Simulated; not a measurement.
# ZnGa3: candidate structures, part 2 of 4

Aim: relax 2 candidate structures of ZnGa3 by the same steps and rank them by energy.

DFT PBE, scalar-relativistic, plane waves, PAW. The steps go on from the part before.

## 6. Rattled and relaxed without symmetry (candidate A)

Atoms are moved at random (σ = 0.05 Å a coordinate) and the cell is strained at random by about 1.5 %.

input.yaml

```yaml
crystal:
  lattice:
    - [-0.1385216225, 3.2988467793, 3.3034850768]
    - [3.1658847373, 3.2255349285, -0.0652097718]
    - [-3.3289402068, 6.6793350984, -3.2466049942]
  atoms:
    - { symbol: Zn, position: [-0.0091172134, -0.0131665273, 1.0064825301] }
    - { symbol: Zn, position: [0.5064953579, 0.517219934, 0.4842071845] }
    - { symbol: Ga, position: [0.7568135954, 0.7390116987, 0.7429221765] }
    - { symbol: Ga, position: [0.2417061331, 0.2599647579, 0.2601668832] }
    - { symbol: Ga, position: [0.3570247183, 0.3833682023, 0.8816145372] }
    - { symbol: Ga, position: [0.8791100943, 0.8588840531, 0.3782209048] }
    - { symbol: Ga, position: [0.14070323, 0.1188155519, 0.6229664315] }
    - { symbol: Ga, position: [0.6272640844, 0.6359023293, 0.1234193522] }
basis:
  ecutwfc: 420
kpoints:
  mp_grid: { grid: [6, 6, 6] }
hamiltonian:
  xc: pbe
scf:
  occupations: { method: gaussian, width: 0.1 }
output:
  forces: true
  stress: true
  eigenvalues: true
relax:
  adjacent_minimum: "off"
  f_tol: 0.015
  max_steps: 120
  cell: { stress_tol: 0.15 }
```

Launch:

```sh
$ dft run input.yaml --threads 1 --pin off --max-ram 2560MiB --backend cpu --events-out ev --progress --plain --runs-dir out
```

What it wrote:

```text
Warning: RAYON_NUM_THREADS=1 ignored (pool sized by the plan → 1); use --threads N
Engine: dft, x86_64-unknown-linux-gnu
Pseudopotentials: kind: paw
Pseudopotential: Zn, paw, valence charge 12, recommended cutoff 420 eV (normal), Zn.paw
Pseudopotential: Ga, paw, valence charge 13, recommended cutoff 420 eV (normal), Ga.paw
Functional definition: PBE
  parameter kappa = 0.804
  parameter beta = 0.06672455060314922
  exchange = pbe_x(kappa = kappa, mu = beta*pi^2/3)
  correlation = pbe_c(beta = beta)
Crystal: 8 atoms, lattice volume = 141.340 Å³
Basis set: ecut = 420 eV, 2765 PW (Γ), exchange–correlation on 64×64×120 points (8 copies of the dense FFT grid, shifted against one another)
Bands: 62, of which v1, the nominal top of the filled ones, is band 51 counted from 1 (50 counted from 0)
Symmetry: 1 space group operations
Space group: P1 (ITA 1), of the structure as read, at distance tolerance 5.2e-5 Å
k-points: 112 of 216 (time reversal used)
Non-local potential: Zn, projectors of the file, l = 0: 2, l = 1: 2, l = 2: 3, l = 3: 1
Non-local potential: Ga, projectors of the file, l = 0: 2, l = 1: 2, l = 2: 3, l = 3: 1
PAW form: soft (Blöchl's): semilocal exchange-correlation on the pseudo side does not see the compensation charge
PAW one-centre angular grid: Zn, 590 points (default); XC on 64 Gauss nodes
PAW one-centre angular grid: Ga, 590 points (default); XC on 64 Gauss nodes
Initial density: superposition of atomic densities (neutral atoms: chi_scale 0, normalization atom), corrected by the library's trained network
Initial wavefunctions: pseudopotential atomic-orbital guess
Functional: x = pbe(κ = 0.804, μ = 0.2195149727645171), c = pbe(β = 0.06672455060314922)
SCF iter   1: F=—  HF=-29335.433359 eV  |F-HF|=—  |Δ(HF+E_count)|=         —  Δρ=2.25e-3  dr2=5.62e-3  ethr=1.77e-3  ⟨swp⟩=6.5  Hψ=26387  notcnv=0  defer=38
preconditioner: auto → Kerker (q_TF=auto, 2.584 Å⁻¹)  [metal: Δε(μ)=0.010 eV  Ē_g=14.417 eV  σ=0.100 eV  W_gap=0.06  n_scr=36 (ndim 8)  ℏωp=31.5 eV  f_vac=0.000  D(μ)=3.51/eV (n_scr^D=26)]
SCF iter   2: F=—  HF=-29335.429894 eV  |F-HF|=—  |Δ(HF+E_count)|=   3.47e-3  Δρ=8.75e-4  dr2=2.07e-3  ethr=5.51e-6  ⟨swp⟩=2.0  Hψ=12342  notcnv=0  defer=49
SCF iter   3: F=—  HF=-29335.429424 eV  |F-HF|=—  |Δ(HF+E_count)|=   4.70e-4  Δρ=6.62e-4  dr2=8.68e-4  ethr=2.03e-6  ⟨swp⟩=2.0  Hψ=9964  notcnv=0  defer=49
SCF iter   4: F=—  HF=-29335.429306 eV  |F-HF|=—  |Δ(HF+E_count)|=   1.18e-4  Δρ=2.03e-4  dr2=7.02e-5  ethr=8.51e-7  ⟨swp⟩=2.0  Hψ=7259  notcnv=0  defer=49
SCF iter   5: F=—  HF=-29335.429268 eV  |F-HF|=—  |Δ(HF+E_count)|=   3.84e-5  Δρ=5.74e-5  dr2=2.93e-6  ethr=6.88e-8  ⟨swp⟩=2.0  Hψ=12257  notcnv=0  defer=49
SCF iter   6: F=—  HF=-29335.429268 eV  |F-HF|=—  |Δ(HF+E_count)|=   3.80e-8  Δρ=2.73e-5  dr2=6.32e-7  ethr=2.87e-9  ⟨swp⟩=2.0  Hψ=12247  notcnv=0  defer=49
SCF iter   7: F=—  HF=-29335.429267 eV  |F-HF|=—  |Δ(HF+E_count)|=   5.06e-7  Δρ=8.89e-6  dr2=8.71e-8  ethr=9.80e-11  ⟨swp⟩=7.5  Hψ=35997  notcnv=0
SCF iter   8: F=-29335.429267 eV  HF=-29335.429267 eV  |F-HF|=8.15e-8  |Δ(HF+E_count)|=   1.58e-8  Δρ=7.99e-6  dr2=5.63e-8  ethr=8.54e-11  ⟨swp⟩=4.2  Hψ=24700  notcnv=0
SCF 1 converged in 8 iterations: F = -29335.429267 eV  dr2 = 5.63e-8
relax step   1: F+E_penalty+E_count = -29335.42926714 eV  Δ(F+E_penalty+E_count) = +0.000e0 eV  max|allowed force component| = 3.149e-1 eV/Å  Δτ_max = 0.0000 Å  P = +2.712 GPa  Ω = 141.340 Å³  (8 SCF iters, dr2 threshold 1.00e-7 eV, accepted)
Crystal: 8 atoms, lattice volume = 148.626 Å³
Basis set: ecut = 420 eV, 2905 PW (Γ), exchange–correlation on 64×64×120 points (8 copies of the dense FFT grid, shifted against one another)
Initial density: handed on by an earlier stage of this run
Initial wavefunctions: those handed on with the density
iter 1 solved again at ethr=2.21e-5 eV; its pass at ethr=3.10e-3 eV (dr2=2.25e-2 eV) is discarded
SCF iter   1: F=—  HF=-29335.546852 eV  |F-HF|=—  |Δ(HF+E_count)|=         —  Δρ=3.32e-3  dr2=2.36e-2  ethr=2.21e-5  ⟨swp⟩=2.2  Hψ=38803  notcnv=0
preconditioner: auto → Kerker (q_TF=auto, 2.562 Å⁻¹)  [metal: Δε(μ)=0.007 eV  Ē_g=14.266 eV  σ=0.100 eV  W_gap=0.04  n_scr=36 (ndim 8)  ℏωp=30.8 eV  f_vac=0.000  D(μ)=3.85/eV (n_scr^D=28)]
[... 3 lines left out ...]
SCF iter   5: F=—  HF=-29335.542246 eV  |F-HF|=—  |Δ(HF+E_count)|=   2.55e-5  Δρ=1.79e-4  dr2=3.48e-5  ethr=1.57e-7  ⟨swp⟩=2.0  Hψ=12221  notcnv=0
SCF iter   6: F=—  HF=-29335.542225 eV  |F-HF|=—  |Δ(HF+E_count)|=   2.09e-5  Δρ=4.20e-5  dr2=3.93e-6  ethr=3.42e-8  ⟨swp⟩=2.0  Hψ=12646  notcnv=0
SCF iter   7: F=-29335.542225 eV  HF=-29335.542225 eV  |F-HF|=1.53e-7  |Δ(HF+E_count)|=   3.27e-7  Δρ=1.56e-5  dr2=2.99e-7  ethr=7.84e-10  ⟨swp⟩=7.5  Hψ=33075  notcnv=0
SCF 2 converged in 7 iterations: F = -29335.542225 eV  dr2 = 2.99e-7
relax step   2: F+E_penalty+E_count = -29335.54222497 eV  Δ(F+E_penalty+E_count) = -1.130e-1 eV  max|allowed force component| = 1.317e-1 eV/Å  Δτ_max = 0.0385 Å  P = -0.238 GPa  Ω = 148.626 Å³  energy of the carried Pulay correction = -2.676e-3 eV  (7 SCF iters, dr2 threshold 8.00e-7 eV, accepted)
Crystal: 8 atoms, lattice volume = 149.068 Å³
Basis set: ecut = 420 eV, 2921 PW (Γ), exchange–correlation on 64×64×120 points (8 copies of the dense FFT grid, shifted against one another)
iter 1 solved again at ethr=6.19e-6 eV; its pass at ethr=3.10e-3 eV (dr2=6.31e-3 eV) is discarded
SCF iter   1: F=—  HF=-29335.591444 eV  |F-HF|=—  |Δ(HF+E_count)|=         —  Δρ=1.89e-3  dr2=6.19e-3  ethr=6.19e-6  ⟨swp⟩=2.1  Hψ=39343  notcnv=0
preconditioner: auto → Kerker (q_TF=auto, 2.561 Å⁻¹)  [metal: Δε(μ)=0.010 eV  Ē_g=14.215 eV  σ=0.100 eV  W_gap=0.05  n_scr=36 (ndim 8)  ℏωp=30.7 eV  f_vac=0.000  D(μ)=3.60/eV (n_scr^D=26)]
SCF iter   2: F=—  HF=-29335.591057 eV  |F-HF|=—  |Δ(HF+E_count)|=   3.87e-4  Δρ=1.15e-3  dr2=2.92e-3  ethr=6.07e-6  ⟨swp⟩=1.0  Hψ=6944  notcnv=0
SCF iter   3: F=—  HF=-29335.590831 eV  |F-HF|=—  |Δ(HF+E_count)|=   2.26e-4  Δρ=3.24e-4  dr2=1.12e-4  ethr=2.86e-6  ⟨swp⟩=2.0  Hψ=8950  notcnv=0
SCF iter   4: F=—  HF=-29335.590796 eV  |F-HF|=—  |Δ(HF+E_count)|=   3.55e-5  Δρ=2.10e-4  dr2=3.73e-5  ethr=1.10e-7  ⟨swp⟩=2.9  Hψ=13460  notcnv=0
SCF iter   5: F=—  HF=-29335.590784 eV  |F-HF|=—  |Δ(HF+E_count)|=   1.17e-5  Δρ=5.40e-5  dr2=4.46e-6  ethr=3.66e-8  ⟨swp⟩=2.5  Hψ=11616  notcnv=0
SCF iter   6: F=—  HF=-29335.590782 eV  |F-HF|=—  |Δ(HF+E_count)|=   1.91e-6  Δρ=1.76e-5  dr2=1.10e-6  ethr=7.84e-10  ⟨swp⟩=7.4  Hψ=37010  notcnv=0
```

Wall time 7 min (1 thread of Intel Xeon Platinum 8259CL at 2.50GHz (Skylake/Cascade Lake), shared host).

Time ran out before the run ended; nothing from it is used below.

## 7. Candidate B: Ni3Sn (D0_19) type (P6_3/mmc, No. 194)

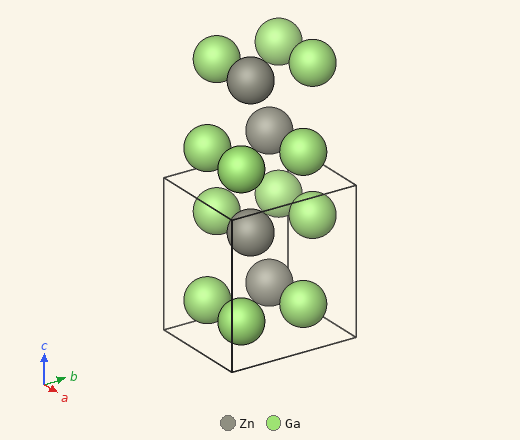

The start of candidate B, seen slightly off an axis (zinc grey, gallium green); 1×1×2 cells, with atoms on the faces drawn twice.

```
Zn Ga
1.0
     5.80569    0.00000    0.00000
    -2.90285    5.02788    0.00000
     0.00000    0.00000    4.65996
Zn Ga
2 6
Cartesian
  0.0000 3.3519 1.1650
  2.9028 1.6760 3.4950
  2.9028 3.3486 1.1650
  -1.4485 4.1882 3.4950
  1.4543 0.8397 1.1650
  0.0000 1.6793 3.4950
  4.3514 0.8397 1.1650
  1.4485 4.1882 3.4950
```

## 8. A first look at the start (candidate B)

input.yaml

```yaml
crystal:
  lattice:
    - [5.8056932426, 0.0, 0.0]
    - [-2.9028466213, 5.0278778347, 0.0]
    - [0.0, 0.0, 4.659964601]
  atoms:
    - { symbol: Zn, position: [0.3333333333, 0.6666666667, 0.25] }
    - { symbol: Zn, position: [0.6666666667, 0.3333333333, 0.75] }
    - { symbol: Ga, position: [0.833, 0.666, 0.25] }
    - { symbol: Ga, position: [0.167, 0.833, 0.75] }
    - { symbol: Ga, position: [0.334, 0.167, 0.25] }
    - { symbol: Ga, position: [0.167, 0.334, 0.75] }
    - { symbol: Ga, position: [0.833, 0.167, 0.25] }
    - { symbol: Ga, position: [0.666, 0.833, 0.75] }
basis:
  ecutwfc: 420
kpoints:
  mp_grid: { grid: [6, 6, 4] }
hamiltonian:
  xc: pbe
scf:
  occupations: { method: gaussian, width: 0.1 }
  lower_state_search: "off"
output:
  forces: true
  stress: true
  eigenvalues: true
```

Launch:

```sh
$ dft run input.yaml --threads 1 --pin off --max-ram 2560MiB --backend cpu --events-out ev --progress --plain --runs-dir out
```

What it wrote, shortened:

```text
Warning: RAYON_NUM_THREADS=1 ignored (pool sized by the plan → 1); use --threads N
[...]
Pseudopotentials: kind: paw
Pseudopotential: Zn, paw, valence charge 12, recommended cutoff 420 eV (normal), Zn.paw
Pseudopotential: Ga, paw, valence charge 13, recommended cutoff 420 eV (normal), Ga.paw
Functional definition: PBE
[...]
Crystal: 8 atoms, lattice volume = 136.026 Å³
[...]
  atom   5  Ga     0.18480369     0.10669646     0.00000000
  atom   6  Ga    -0.00000000     0.21339292     0.00000000
  atom   7  Ga    -0.18480369     0.10669646     0.00000000
  atom   8  Ga    -0.18480369    -0.10669646     0.00000000
[...]
--- Stress (GPa, compression-positive) ---
        5.388554      -0.000000       0.000000
       -0.000000       5.388554       0.000000
        0.000000       0.000000       1.206427
  P = ⅓ Tr σ = 3.9945 GPa (39.945 kbar)
--- Band table (eV; the first three rows and the last of 21) ---
[...]
```

It took 14 s on 1 thread of Intel Xeon Platinum 8259CL at 2.50GHz (Skylake/Cascade Lake), shared host; peak memory 0.5 GiB.

The probe gives pressure 4.0 GPa, largest force 0.21 eV/Å, gap on this mesh none (metal). By this gap the next run takes a mesh of 6×6×8.

[end of part 2 of 4]
